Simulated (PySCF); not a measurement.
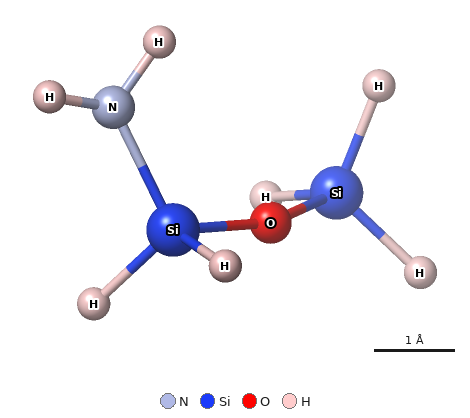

The structure as given in the input (ball-and-stick view, seen at a tilt).

Geometry relaxation, with input and output: Si₂NH₇O

The run: geometry relaxation of Si₂NH₇O, SMILES N[SiH2]O[SiH3]. Method and program: PBE0-D3(BJ)/def2-SVPD geometry optimisation, gas phase (PySCF 2.14.0).

### The input
```
{"job": {"xc": "PBE0", "basis": "def2-SVPD", "d3": "d3bj", "grid": 2, "kind": "geom"}, "charge": 0, "multiplicity": 1}
N     -1.726514     0.947232    -0.049480
Si    -1.101773    -0.655833    -0.011550
O      0.505769    -0.545357     0.156427
Si     2.018408    -0.026604    -0.053878
H     -1.360756     1.626732     0.598663
H     -2.716261     1.082481    -0.169620
H     -1.487917    -1.491226     1.129101
H     -1.412383    -1.249744    -1.307679
H      2.853817    -1.160917     0.334463
H      2.214144     0.346862    -1.453746
H      2.213464     1.126374     0.827299
```

The first line tells a small driver script what to run in PySCF; the rest is the geometry in Å.

Run on 1 CPU thread, shared host.

Run as:
```bash
OMP_NUM_THREADS=1 python <driver script> task.json out
```

### The program's output
```
step   0  E = -712.60250988  max force = 0.012080
step   1  E = -712.60847312  max force = 0.002135
step   2  E = -712.60879570  max force = 0.002108
step   3  E = -712.60934355  max force = 0.003352
step   4  E = -712.61024649  max force = 0.006453
step   5  E = -712.61101678  max force = 0.007296
step   6  E = -712.61187609  max force = 0.004492
step   7  E = -712.61228905  max force = 0.001470
step   8  E = -712.61235511  max force = 0.001421
step   9  E = -712.61265309  max force = 0.003347
step  10  E = -712.61278774  max force = 0.003233
step  11  E = -712.61288704  max force = 0.001023
step  12  E = -712.61292027  max force = 0.000799
step  13  E = -712.61293277  max force = 0.000789
step  14  E = -712.61294064  max force = 0.000397
optimisation converged
```

### Trajectory as extended XYZ (Å, eV, eV/Å), 15 frames, from step=0 to step=14
```
11
Properties=species:S:1:pos:R:3:forces:R:3 step=0 energy=-19390.90198
N    -1.7265    0.9472   -0.0495   -0.0721   0.0882   0.0199
Si   -1.1018   -0.6558   -0.0115   -0.2777   0.3166  -0.0256
O     0.5058   -0.5454    0.1564   -0.3598  -0.3823   0.2766
Si    2.0184   -0.0266   -0.0539    0.5234   0.1213  -0.0149
H    -1.3608    1.6267    0.5987    0.0637   0.1487   0.2011
H    -2.7163    1.0825   -0.1696   -0.2893   0.1141  -0.1439
H    -1.4879   -1.4912    1.1291   -0.4191  -0.3599   0.3142
H    -1.4124   -1.2497   -1.3077   -0.3398  -0.4237  -0.4503
H     2.8538   -1.1609    0.3345    0.6212  -0.2810   0.0940
H     2.2141    0.3469   -1.4538    0.2572   0.1873  -0.5526
H     2.2135    1.1264    0.8273    0.2923   0.4706   0.2815
11
Properties=species:S:1:pos:R:3:forces:R:3 step=1 energy=-19391.06424
N    -1.7670    0.9525   -0.0117    0.0215   0.0592   0.0514
Si   -1.1285   -0.6557   -0.0113   -0.0321  -0.0575   0.0220
O     0.5138   -0.5607    0.1688    0.0324  -0.0763   0.0505
Si    2.0671   -0.0265   -0.0587   -0.0186   0.0389  -0.0377
H    -1.4468    1.6067    0.6927   -0.0313  -0.0241   0.0030
H    -2.7456    1.1092   -0.2193    0.0400  -0.0042  -0.0781
H    -1.6278   -1.5238    1.1025    0.1098   0.0345  -0.0053
H    -1.5057   -1.3021   -1.3032    0.0243   0.0604  -0.0064
H     3.0195   -1.1115    0.3191   -0.0658  -0.0107   0.0030
H     2.2964    0.3489   -1.4858   -0.0369  -0.0081   0.0081
H     2.3253    1.1633    0.8073   -0.0432  -0.0121  -0.0104
11
Properties=species:S:1:pos:R:3:forces:R:3 step=2 energy=-19391.07302
N    -1.7516    0.9541   -0.0052    0.0095  -0.0005   0.0581
Si   -1.1256   -0.6595   -0.0037   -0.0227   0.0187  -0.0531
O     0.5137   -0.5722    0.1813    0.0362  -0.1084   0.0897
Si    2.0576   -0.0264   -0.0599   -0.0175   0.0446  -0.0486
H    -1.4454    1.6016    0.7109   -0.0357  -0.0093   0.0187
H    -2.7198    1.1226   -0.2469    0.0238   0.0097  -0.0725
H    -1.6150   -1.5354    1.1039    0.0417   0.0186   0.0185
H    -1.4900   -1.2860   -1.3073   -0.0240   0.0243  -0.0071
H     3.0088   -1.1087    0.3214   -0.0076  -0.0046   0.0031
H     2.2660    0.3392   -1.4918   -0.0006   0.0019  -0.0018
H     2.3020    1.1709    0.7977   -0.0031   0.0050  -0.0050
11
Properties=species:S:1:pos:R:3:forces:R:3 step=3 energy=-19391.08793
N    -1.7178    0.9562    0.0192    0.0048  -0.0713   0.0859
Si   -1.1177   -0.6678    0.0123   -0.0296   0.1543  -0.1680
O     0.5177   -0.6097    0.2188    0.0275  -0.1724   0.1443
Si    2.0383   -0.0295   -0.0639    0.0053   0.0709  -0.0680
H    -1.4656    1.5797    0.7754   -0.0491   0.0119   0.0304
H    -2.6469    1.1599   -0.3244    0.0142   0.0181  -0.0612
H    -1.6072   -1.5593    1.1009   -0.0477  -0.0102   0.0416
H    -1.4659   -1.2396   -1.3192   -0.0730  -0.0395   0.0055
H     3.0071   -1.0884    0.3310    0.0609   0.0099   0.0004
H     2.2028    0.3033   -1.5088    0.0413   0.0091  -0.0123
H     2.2558    1.1953    0.7592    0.0454   0.0192   0.0013
11
Properties=species:S:1:pos:R:3:forces:R:3 step=4 energy=-19391.11250
N    -1.6527    0.9579    0.0804   -0.0193  -0.1602   0.1565
Si   -1.0995   -0.6821    0.0399   -0.0387   0.3318  -0.2748
O     0.5282   -0.6960    0.3041    0.0258  -0.2782   0.2025
Si    1.9942   -0.0389   -0.0745    0.0584   0.1159  -0.0780
H    -1.5477    1.5234    0.9118   -0.0504   0.0428   0.0221
H    -2.4457    1.2504   -0.4724   -0.0014   0.0192  -0.0516
H    -1.6156   -1.6043    1.0813   -0.1762  -0.0306   0.0565
H    -1.4149   -1.1437   -1.3402   -0.1007  -0.1231   0.0057
H     3.0223   -1.0253    0.3484    0.1338   0.0307  -0.0114
H     2.0763    0.2132   -1.5424    0.0744   0.0151  -0.0309
H     2.1557    1.2456    0.6641    0.0944   0.0367   0.0034
11
Properties=species:S:1:pos:R:3:forces:R:3 step=5 energy=-19391.13346
N    -1.5892    0.9541    0.1532   -0.0968  -0.2017   0.1977
Si   -1.0735   -0.6942    0.0652   -0.0440   0.3752  -0.2465
O     0.5414   -0.8003    0.4085    0.0416  -0.2864   0.1520
Si    1.9332   -0.0530   -0.0851    0.1270   0.1169  -0.0397
H    -1.6870    1.4549    1.0250   -0.0040   0.0557   0.0072
H    -2.1382    1.3650   -0.5869   -0.0142   0.0189  -0.0413
H    -1.6569   -1.6402    1.0433   -0.2567  -0.0088   0.0427
H    -1.3328   -1.0458   -1.3582   -0.0598  -0.1734  -0.0071
H     3.0482   -0.9324    0.3511    0.1447   0.0452  -0.0259
H     1.9281    0.1025   -1.5694    0.0632   0.0161  -0.0383
H     2.0273    1.2898    0.5537    0.0989   0.0421  -0.0008
11
Properties=species:S:1:pos:R:3:forces:R:3 step=6 energy=-19391.15684
N    -1.5951    0.9515    0.1680   -0.0917  -0.1399   0.0970
Si   -1.0700   -0.6909    0.0660   -0.0082   0.2310  -0.1108
O     0.5473   -0.8209    0.4255    0.0251  -0.1542   0.0620
Si    1.9339   -0.0585   -0.0843    0.0636   0.0598  -0.0238
H    -1.7316    1.4444    1.0391    0.0111   0.0208  -0.0015
H    -2.0925    1.3816   -0.5978    0.0097   0.0287  -0.0227
H    -1.7035   -1.6201    1.0346   -0.1296   0.0032   0.0126
H    -1.3159   -1.0556   -1.3580   -0.0326  -0.1015   0.0111
H     3.0761   -0.9155    0.3327    0.0688   0.0262  -0.0129
H     1.9156    0.0949   -1.5701    0.0334   0.0075  -0.0185
H     2.0363    1.2894    0.5446    0.0504   0.0185   0.0075
11
Properties=species:S:1:pos:R:3:forces:R:3 step=7 energy=-19391.16808
N    -1.6055    0.9460    0.1759   -0.0756  -0.0393  -0.0306
Si   -1.0670   -0.6879    0.0689    0.0142   0.0190   0.0305
O     0.5544   -0.8454    0.4387    0.0023   0.0132  -0.0501
Si    1.9348   -0.0627   -0.0838    0.0000  -0.0047   0.0161
H    -1.7762    1.4350    1.0429    0.0217  -0.0030   0.0072
H    -2.0367    1.4024   -0.6150    0.0397   0.0293   0.0034
H    -1.7525   -1.5888    1.0339    0.0089   0.0028   0.0061
H    -1.3058   -1.0851   -1.3482   -0.0027  -0.0134   0.0065
H     3.1037   -0.9038    0.2967   -0.0029  -0.0015  -0.0005
H     1.8993    0.1114   -1.5682   -0.0027   0.0007   0.0045
H     2.0521    1.2790    0.5586   -0.0029  -0.0032   0.0069
11
Properties=species:S:1:pos:R:3:forces:R:3 step=8 energy=-19391.16988
N    -1.6046    0.9427    0.1718   -0.0731  -0.0231  -0.0307
Si   -1.0678   -0.6913    0.0719    0.0180  -0.0200   0.0422
O     0.5548   -0.8559    0.4397    0.0048   0.0379  -0.0701
Si    1.9301   -0.0618   -0.0830   -0.0097  -0.0161   0.0302
H    -1.7800    1.4348    1.0360    0.0231  -0.0040   0.0047
H    -2.0028    1.4129   -0.6282    0.0397   0.0230   0.0039
H    -1.7587   -1.5810    1.0441    0.0197   0.0113   0.0053
H    -1.3097   -1.1017   -1.3410    0.0034  -0.0002   0.0056
H     3.1059   -0.9031    0.2757   -0.0115  -0.0048  -0.0001
H     1.8832    0.1335   -1.5645   -0.0063   0.0009   0.0045
H     2.0502    1.2709    0.5778   -0.0081  -0.0050   0.0045
11
Properties=species:S:1:pos:R:3:forces:R:3 step=9 energy=-19391.17799
N    -1.6052    0.9214    0.1230   -0.0609   0.0699   0.0123
Si   -1.0806   -0.7145    0.0874    0.0618  -0.1721   0.0643
O     0.5527   -0.9040    0.4170    0.0156   0.1137  -0.1244
Si    1.9072   -0.0510   -0.0755   -0.0563  -0.0588   0.0754
H    -1.7599    1.4479    0.9705    0.0140  -0.0033   0.0079
H    -1.8362    1.4471   -0.7065    0.0300  -0.0111  -0.0291
H    -1.7738   -1.5194    1.1304    0.0436   0.0374   0.0034
H    -1.3651   -1.2218   -1.2852    0.0230   0.0453  -0.0039
H     3.1031   -0.9158    0.1317   -0.0355  -0.0166   0.0001
H     1.7976    0.3127   -1.5215   -0.0128   0.0023   0.0024
H     2.0609    1.1975    0.7291   -0.0226  -0.0067  -0.0083
11
Properties=species:S:1:pos:R:3:forces:R:3 step=10 energy=-19391.18165
N    -1.6096    0.9086    0.0878   -0.0432   0.0961   0.0440
Si   -1.0889   -0.7285    0.0964    0.0603  -0.1663   0.0528
O     0.5505   -0.9253    0.3920    0.0027   0.1064  -0.1125
Si    1.8945   -0.0430   -0.0708   -0.0404  -0.0600   0.0685
H    -1.7384    1.4583    0.9252    0.0025  -0.0056   0.0065
H    -1.7484    1.4503   -0.7520    0.0212  -0.0295  -0.0411
H    -1.7674   -1.4763    1.1890    0.0270   0.0323   0.0017
H    -1.4056   -1.2888   -1.2474    0.0242   0.0384  -0.0081
H     3.0900   -0.9253    0.0404   -0.0261  -0.0126  -0.0014
H     1.7509    0.4295   -1.4820   -0.0094   0.0025   0.0004
H     2.0732    1.1407    0.8218   -0.0188  -0.0016  -0.0108
11
Properties=species:S:1:pos:R:3:forces:R:3 step=11 energy=-19391.18435
N    -1.6259    0.9001    0.0614   -0.0134   0.0489   0.0500
Si   -1.0972   -0.7365    0.1049    0.0265  -0.0483   0.0164
O     0.5479   -0.9216    0.3580   -0.0142   0.0293  -0.0526
Si    1.8964   -0.0363   -0.0684   -0.0093  -0.0241   0.0284
H    -1.7138    1.4740    0.8884   -0.0144  -0.0033  -0.0186
H    -1.7362    1.4314   -0.7900    0.0160  -0.0355  -0.0114
H    -1.7466   -1.4424    1.2408    0.0128   0.0125   0.0031
H    -1.4438   -1.3356   -1.2136    0.0077   0.0187  -0.0073
H     3.0748   -0.9464   -0.0295   -0.0056  -0.0026  -0.0003
H     1.7421    0.5265   -1.4448   -0.0009   0.0010  -0.0013
H     2.1029    1.0869    0.8933   -0.0054   0.0033  -0.0063
11
Properties=species:S:1:pos:R:3:forces:R:3 step=12 energy=-19391.18526
N    -1.6329    0.8975    0.0601    0.0076  -0.0077   0.0411
Si   -1.0974   -0.7382    0.1092   -0.0100   0.0159  -0.0034
O     0.5483   -0.9218    0.3473   -0.0153   0.0006  -0.0244
Si    1.8965   -0.0356   -0.0696    0.0198  -0.0039   0.0065
H    -1.7245    1.4772    0.8823   -0.0116   0.0041  -0.0119
H    -1.7205    1.4236   -0.7970    0.0032  -0.0095  -0.0082
H    -1.7355   -1.4359    1.2550   -0.0064  -0.0017   0.0043
H    -1.4500   -1.3358   -1.2080    0.0010  -0.0057  -0.0016
H     3.0700   -0.9520   -0.0440    0.0071   0.0044   0.0008
H     1.7413    0.5448   -1.4388    0.0021  -0.0003  -0.0023
H     2.1056    1.0764    0.9040    0.0024   0.0037  -0.0011
11
Properties=species:S:1:pos:R:3:forces:R:3 step=13 energy=-19391.18560
N    -1.6445    0.8972    0.0653    0.0133  -0.0354   0.0085
Si   -1.0987   -0.7356    0.1104   -0.0176   0.0406  -0.0038
O     0.5486   -0.9109    0.3360   -0.0028  -0.0144  -0.0058
Si    1.9058   -0.0358   -0.0724    0.0128   0.0071  -0.0037
H    -1.7336    1.4815    0.8842   -0.0115   0.0064  -0.0078
H    -1.7490    1.4135   -0.7960    0.0018   0.0067   0.0059
H    -1.7261   -1.4379    1.2594   -0.0018  -0.0070   0.0026
H    -1.4547   -1.3319   -1.2065   -0.0069  -0.0075   0.0018
H     3.0720   -0.9613   -0.0408    0.0066   0.0040   0.0024
H     1.7633    0.5469   -1.4419    0.0026  -0.0021  -0.0013
H     2.1176    1.0745    0.9026    0.0035   0.0016   0.0013
11
Properties=species:S:1:pos:R:3:forces:R:3 step=14 energy=-19391.18581
N    -1.6516    0.8957    0.0700    0.0123  -0.0204  -0.0118
Si   -1.0991   -0.7342    0.1104   -0.0099   0.0168   0.0055
O     0.5494   -0.9087    0.3291    0.0037  -0.0023  -0.0074
Si    1.9096   -0.0358   -0.0751    0.0039   0.0036  -0.0002
H    -1.7485    1.4795    0.8881   -0.0060   0.0023   0.0066
H    -1.7486    1.4135   -0.7913   -0.0023   0.0124   0.0022
H    -1.7215   -1.4395    1.2604   -0.0016  -0.0060   0.0002
H    -1.4572   -1.3292   -1.2066   -0.0056  -0.0068   0.0031
H     3.0754   -0.9617   -0.0370    0.0031   0.0020   0.0021
H     1.7737    0.5446   -1.4463    0.0011  -0.0024  -0.0010
H     2.1191    1.0761    0.8986    0.0014   0.0007   0.0007
```

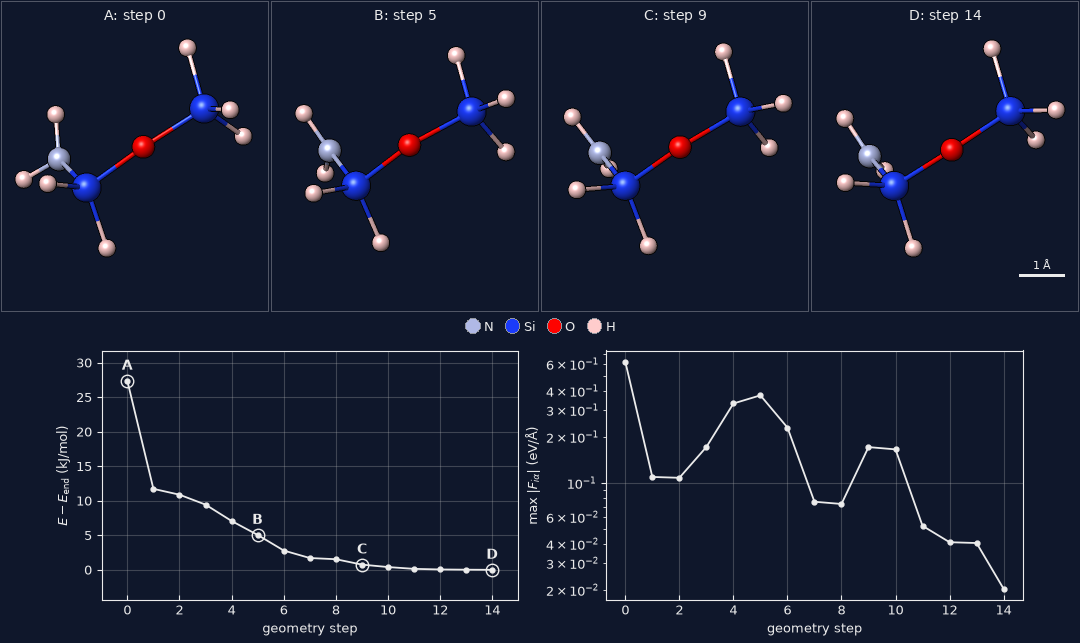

Frames of the relaxation (ball-and-stick view, seen at a tilt) above the curves, on which the letters mark them (steps are counted from 0).

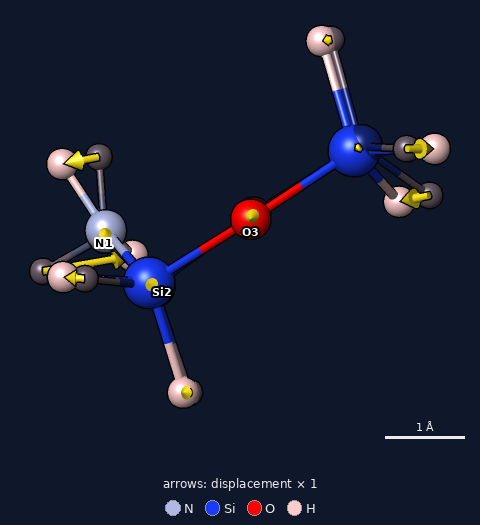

Start (faint) and end (solid) with the displacements as yellow arrows, at true length (ball-and-stick view, seen at a tilt). The two geometries are laid on each other by the best rigid fit. The energy falls by 27.4 kJ/mol in 14 geometry steps. Largest force component: 0.62 eV/Å at the start, 0.02 eV/Å at the end. The atom that moves furthest after the best rigid fit is H6 (1.21 Å). By element the largest moves are H 1.21 Å, O 0.41 Å, Si 0.15 Å, N 0.14 Å. Distances before and after: O3–Si4 1.613 → 1.666 Å, Si2–O3 1.620 → 1.672 Å, Si4–H10 1.462 → 1.495 Å, Si2–H8 1.459 → 1.489 Å. Among the angles that change: Si2–O3–Si4 159.9° → 135.9°, N1–Si2–H7 116.9° → 109.5°, N1–Si2–O3 107.4° → 114.7°. (Atoms are counted from 1 in the order of the input.)

### Key numbers

- outcome: converged
- total energy: −712.612941 hartree
- dipole moment: 1.71 D
- point group: C1
- wall time: 4 min
- peak memory: 0.62 GiB

Hardware used: one thread of Arm Neoverse N1. The machine was shared with other jobs.
